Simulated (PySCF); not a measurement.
# One shape, several levels: C4H10O3 (trimethoxymethane)

Wanted: a comparison of 6 runs (B3LYP/6-31G*, M06-2X/6-31G*, PBE0/6-31G*, TPSS/6-31G*, r2SCAN/6-31G*, wB97X/6-31G*) of C4H10O3 (trimethoxymethane). The job is set up through a Python script.

The calculation is run with PySCF 2.14.0.

### 1 Starting point

The species is C4H10O3 (17 atoms), meant as a singlet with charge 0. SMILES: `COC(OC)OC`. One bond was lengthened or shortened from a relaxed shape.

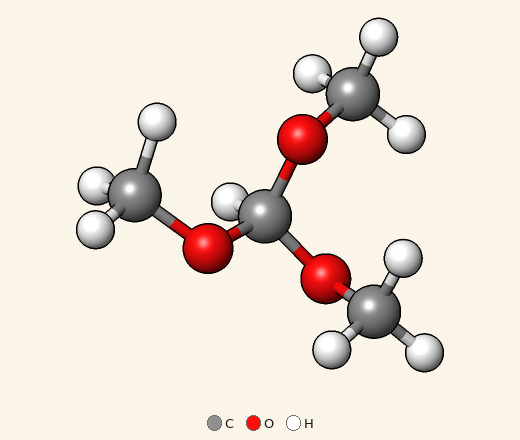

The structure, seen from a chosen angle (carbon grey, oxygen red, hydrogen white).

### 2 A single-point energy at B3LYP/6-31G(d) (spherical functions) (run 1)

Contents of input.xyz:

```xyz
17

C      1.403538     0.887519     1.768958
O      1.436878     0.274229     0.497328
C      0.335398    -0.511311     0.214508
O      0.556238    -1.242441    -0.931282
C      0.888328    -0.459271    -2.073252
O     -0.791672     0.317929     0.126388
C     -2.008132    -0.387571     0.019628
H      1.335958     0.132629     2.560758
H      2.339418     1.433939     1.857248
H      0.431980     1.678510     1.862220
H      0.168968    -1.272701     1.011078
H      0.141968     0.322199    -2.233112
H      1.871098    -0.002491    -1.949192
H      0.895328    -1.153011    -2.910192
H     -2.787242     0.367329    -0.057032
H     -2.017412    -1.027921    -0.866772
H     -2.173492    -1.007981     0.908138
```

Contents of job.py:

```python
from pyscf import gto, dft

mol = gto.Mole()
mol.atom = 'input.xyz'
mol.basis = '6-31g*'
mol.verbose = 4
mol.spin = 0
mol.max_memory = 1860
mol.build()

ks = dft.RKS(mol, xc='b3lyp')
ks.conv_tol = 1e-10
ks.grids.level = 5
ks.kernel()
if not ks.converged:
    ks = ks.newton().run(ks.mo_coeff, ks.mo_occ)

etot = ks.e_tot
print('Final energy', etot)
```

On the command line:

```console
OMP_NUM_THREADS=1 python job.py
```

The log of the run:

```text
PySCF version 2.14.0

[... 87 lines left out ...]
converged SCF energy = -384.064341169541
Final energy -384.06434116954097
```

Run time: 53 s. Hardware: 1 thread of Intel Xeon at 2.70GHz, shared host; peak memory 0.68 GiB.

### 3 A single-point energy at M06-2X/6-31G(d) (spherical functions) (run 2)

Contents of job.py:

```python
from pyscf import gto, dft

molecule = gto.M(
    atom=[
    ('C', (1.403538, 0.887519, 1.768958)),
    ('O', (1.436878, 0.274229, 0.497328)),
    ('C', (0.335398, -0.511311, 0.214508)),
    ('O', (0.556238, -1.242441, -0.931282)),
    ('C', (0.888328, -0.459271, -2.073252)),
    ('O', (-0.791672, 0.317929, 0.126388)),
    ('C', (-2.008132, -0.387571, 0.019628)),
    ('H', (1.335958, 0.132629, 2.560758)),
    ('H', (2.339418, 1.433939, 1.857248)),
    ('H', (0.431980, 1.678510, 1.862220)),
    ('H', (0.168968, -1.272701, 1.011078)),
    ('H', (0.141968, 0.322199, -2.233112)),
    ('H', (1.871098, -0.002491, -1.949192)),
    ('H', (0.895328, -1.153011, -2.910192)),
    ('H', (-2.787242, 0.367329, -0.057032)),
    ('H', (-2.017412, -1.027921, -0.866772)),
    ('H', (-2.173492, -1.007981, 0.908138)),
],
    max_memory=1860,
    basis='6-31g*',
    charge=0,
    verbose=4,
)

calc0 = dft.RKS(molecule)
calc0.xc = 'm06-2x'
calc0.grids.level = 5
calc0.conv_tol = 1e-10
calc0.kernel()
if not calc0.converged:
    calc0 = calc0.newton().run(calc0.mo_coeff, calc0.mo_occ)

e_tot = calc0.e_tot
print('E(%s) = %.9f' % ('M06-2X', e_tot))
```

On the command line:

```console
OMP_NUM_THREADS=1 python job.py
```

The log of the run:

```text
PySCF version 2.14.0

[... 88 lines left out ...]
converged SCF energy = -383.898351788714
E(M06-2X) = -383.898351789
```

Wall time 88 s (1 thread of Intel Xeon at 2.70GHz, shared host); peak memory 0.74 GiB.

Runs 3 to 4 aren't shown in full; the table further down has their settings and results.

### 4 A single-point energy at r2SCAN/6-31G(d) (spherical functions) (run 5)

Contents of input.py:

```python
from pyscf import gto, dft

system = gto.M(
    atom=[
    ('C', (1.403538, 0.887519, 1.768958)),
    ('O', (1.436878, 0.274229, 0.497328)),
    ('C', (0.335398, -0.511311, 0.214508)),
    ('O', (0.556238, -1.242441, -0.931282)),
    ('C', (0.888328, -0.459271, -2.073252)),
    ('O', (-0.791672, 0.317929, 0.126388)),
    ('C', (-2.008132, -0.387571, 0.019628)),
    ('H', (1.335958, 0.132629, 2.560758)),
    ('H', (2.339418, 1.433939, 1.857248)),
    ('H', (0.431980, 1.678510, 1.862220)),
    ('H', (0.168968, -1.272701, 1.011078)),
    ('H', (0.141968, 0.322199, -2.233112)),
    ('H', (1.871098, -0.002491, -1.949192)),
    ('H', (0.895328, -1.153011, -2.910192)),
    ('H', (-2.787242, 0.367329, -0.057032)),
    ('H', (-2.017412, -1.027921, -0.866772)),
    ('H', (-2.173492, -1.007981, 0.908138)),
],
    verbose=4,
    basis='6-31g*',
    spin=0,
    max_memory=1860,
    charge=0,
)

calc0 = dft.RKS(system, xc='r2scan')
calc0.conv_tol = 1e-10
calc0.grids.level = 5
calc0.kernel()
if not calc0.converged:
    calc0 = calc0.newton().run(calc0.mo_coeff, calc0.mo_occ)

e_tot = calc0.e_tot
print('E(%s) = %.9f' % ('R2SCAN', e_tot))
```

On the command line:

```console
OMP_NUM_THREADS=1 python input.py
```

The log of the run:

```text
PySCF version 2.14.0

[... 92 lines left out ...]
converged SCF energy = -383.844970354717
E(R2SCAN) = -383.844970355
```

It took 1.7 min on 1 thread of Intel Xeon at 2.70GHz, shared host; peak memory 0.74 GiB.

### 5 A single-point energy at wB97X/6-31G(d) (spherical functions) (run 6)

Edit input.py of step 4 so:

```diff
@@ -22,17 +22,16 @@
 ],
+    charge=0,
+    max_memory=1860,
     verbose=4,
     basis='6-31g*',
-    spin=0,
-    max_memory=1860,
-    charge=0,
 )
 
-calc0 = dft.RKS(system, xc='r2scan')
-calc0.conv_tol = 1e-10
-calc0.grids.level = 5
-calc0.kernel()
-if not calc0.converged:
-    calc0 = calc0.newton().run(calc0.mo_coeff, calc0.mo_occ)
+mf = dft.RKS(system, xc='wb97x')
+mf.conv_tol = 1e-10
+mf.grids.level = 5
+mf.kernel()
+if not mf.converged:
+    mf = mf.newton().run(mf.mo_coeff, mf.mo_occ)
 
-e_tot = calc0.e_tot
-print('E(%s) = %.9f' % ('R2SCAN', e_tot))
+etot = mf.e_tot
+print('E(%s) = %.9f' % ('WB97X', etot))
```

On the command line:

```console
OMP_NUM_THREADS=1 python input.py
```

The log of the run:

```text
PySCF version 2.14.0

[... 86 lines left out ...]
converged SCF energy = -383.969367549679
E(WB97X) = -383.969367550
```

Run time: 100 s. Hardware: 1 thread of Intel Xeon at 2.70GHz, shared host; peak memory 0.68 GiB.

### 6 All runs side by side

| run | level | energy (Eh) | dipole moment (D) | HOMO energy (eV) | LUMO energy (eV) | wall time |
| --- | --- | --- | --- | --- | --- | --- |
| 1 | B3LYP/6-31G* (spherical functions) | -384.064341 | 1.03 | -7.25 | 2.46 | 53 s |
| 2 | M06-2X/6-31G* (spherical functions) | -383.898352 | 1.11 | -9.19 | 3.63 | 88 s |
| 3 | PBE0/6-31G* (spherical functions) | -383.631325 | 1.06 | -7.55 | 2.79 | 63 s |
| 4 | TPSS/6-31G* (spherical functions) | -384.117883 | 0.96 | -5.97 | 2.06 | 99 s |
| 5 | r2SCAN/6-31G* (spherical functions) | -383.844970 | 1.00 | -6.25 | 2.19 | 1.7 min |
| 6 | wB97X/6-31G* (spherical functions) | -383.969368 | 1.09 | -10.02 | 5.01 | 100 s |

### 7 Outcome

| quantity | value |
| --- | --- |
| run 6: total energy | -383.96937 Eh |
| run 6: dipole moment | 1.09 D |
| run 6: HOMO energy | -10.02 eV |
| run 6: LUMO energy | 5.01 eV |
| run 6: HOMO–LUMO gap | 15.04 eV |

The dipole moment (its size) runs from 0.96 D (TPSS/6-31G*) to 1.11 D (M06-2X/6-31G*). The HOMO–LUMO gap runs from 8.03 eV (TPSS/6-31G*) to 15.04 eV (wB97X/6-31G*). Totals of different functionals can't be ranked against each other. All runs together took 8.4 min, the longest 1.7 min.
